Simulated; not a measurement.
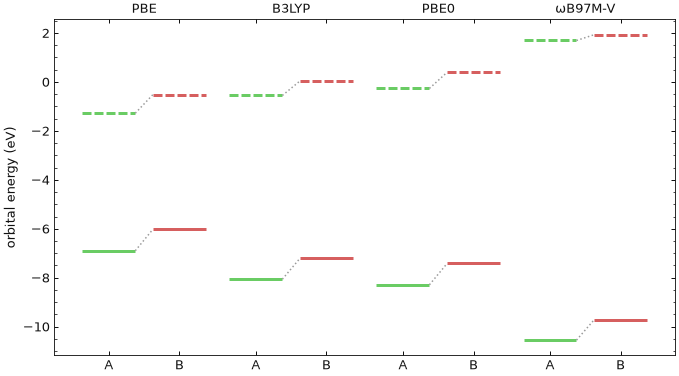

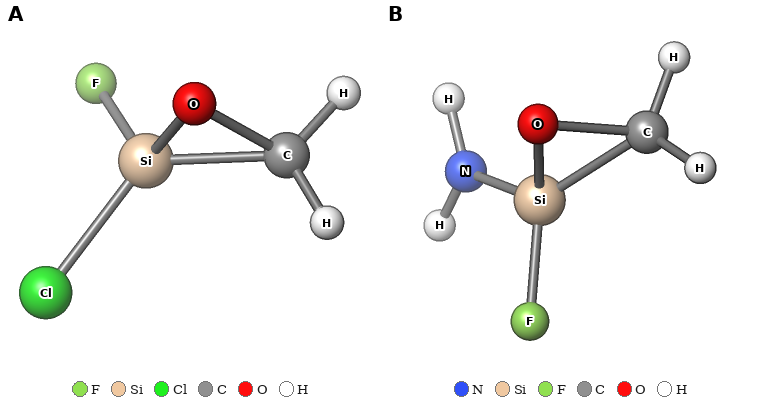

One change: A, CH₂ClFOSi (SMILES F[Si@@]1(Cl)CO1), becomes B, CH₄FNOSi (SMILES N[Si@@]1(F)CO1). Cl on Si is replaced by NH₂. HOMO (solid) and LUMO (dashed) computed in def2-TZVPP at PBE0-D4/def2-TZVP geometries, both minima by their frequencies, gas phase. Empty levels above zero depend strongly on the basis.

### What does the change do to HOMO and LUMO?

PBE: the HOMO rises by 0.88 eV, the LUMO rises by 0.76 eV, and the separation goes from 5.62 to 5.50 eV. B3LYP: the HOMO rises by 0.86 eV, the LUMO rises by 0.59 eV, and the separation goes from 7.51 to 7.25 eV. PBE0: the HOMO rises by 0.87 eV, the LUMO rises by 0.66 eV, and the separation goes from 8.03 to 7.81 eV. ωB97M-V: the HOMO rises by 0.83 eV, the LUMO rises by 0.24 eV, and the separation goes from 12.24 to 11.65 eV.

### Do the functionals agree on the effect?

They agree on the direction for both levels; the HOMO shift lies between 0.83 and 0.88 eV and the LUMO shift between 0.24 and 0.76 eV, while the separations themselves differ by up to 6.6 eV between functionals.
